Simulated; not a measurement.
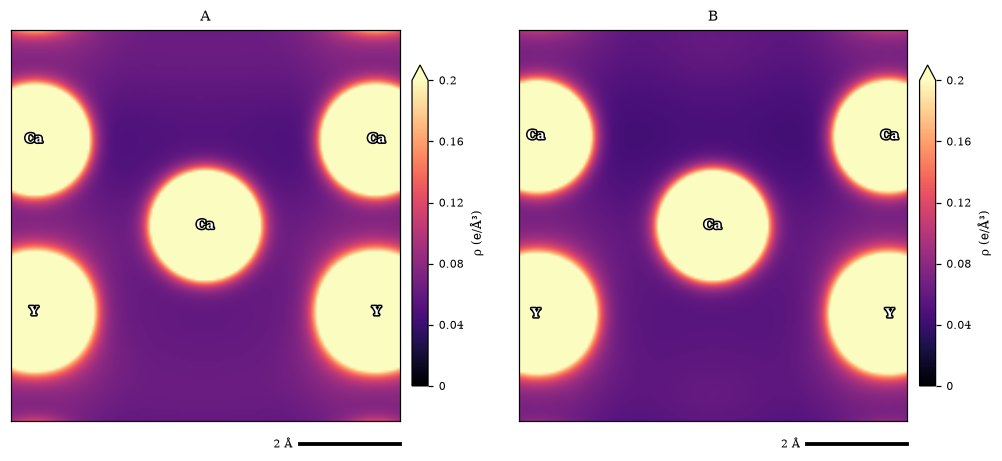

Ca7Y. The valence pseudo-density of two cells that differ in size, on the (100) plane of each (indices in the axes of the calculation cell), at one length scale and on one colour scale; one has 40.8 and the other 44.8 Å³ an atom.

Space group P-4m2; a structure generated by program, which may or may not match a known phase; computed without spin polarisation.

Method: DFT PBE, scalar-relativistic, plane waves, PAW.

Core electrons are frozen (PAW), and the valence fields are smoothed inside the atomic spheres.

The larger cell:

```
CELL_PARAMETERS angstrom
7.08794 0.00000 0.00000
0.00000 7.08794 0.00000
0.00000 0.00000 7.14074
ATOMIC_POSITIONS crystal
Ca 0.00000 0.25254 0.24004
Ca 0.50000 0.00000 0.24844
Ca 0.74746 0.00000 0.75996
Ca 0.00000 0.74746 0.24004
Ca 0.00000 0.50000 0.75156
Ca 0.50000 0.50000 0.50000
Ca 0.25254 0.00000 0.75996
Y 0.50000 0.50000 0.00000
```

The smaller cell: a = 6.865 Å, b = 6.865 Å, c = 6.920 Å, α = 90.00°, β = 90.00°, γ = 90.00°.

Q: Which panel shows the smaller cell, and what does the compression change?

A: Panel A is the smaller cell, by 9 % in volume. From the larger cell to the smaller, the shortest Ca–Y contact goes from 3.57 to 3.46 Å, and the density at its midpoint from 0.07 to 0.08 e/Å³; the pressure goes from −1.5 to 0.0 GPa.

Wall-clock times with 8 atoms in the input: PBE fixed-volume relaxation, 51 s; PBE single point, 95 s. They ran on 4 threads of Arm Neoverse V2. Launch command: `dft run input.yaml --threads 4 --pin off --max-ram 8192MiB --backend cpu --events-out ev --progress --plain --runs-dir out`. Each time covers all that its run computed. The hosts were shared, and the program was a development build.
